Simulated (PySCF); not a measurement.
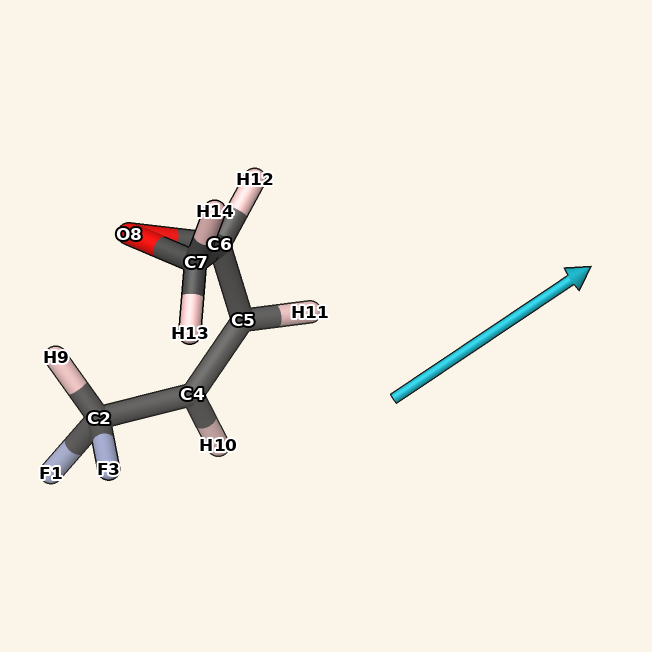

The arrow beside the molecule shows the direction of the dipole moment, from the negative to the positive end (its length means nothing). Computed geometry: GFN2-xTB optimisation. No frequency run is at hand to confirm it as a minimum. Properties computed with PBE0/pcSseg-1, gas phase (PySCF 2.14.0).

> Estimate the dipole moment.

3.40 D; it points from the side of F1 to the side of H12 (the outermost atoms at the two ends).

The PBE0/pcSseg-1 NMR shielding run behind this (14 atoms in its input) took 16 s of wall time on one thread (processor not recorded).
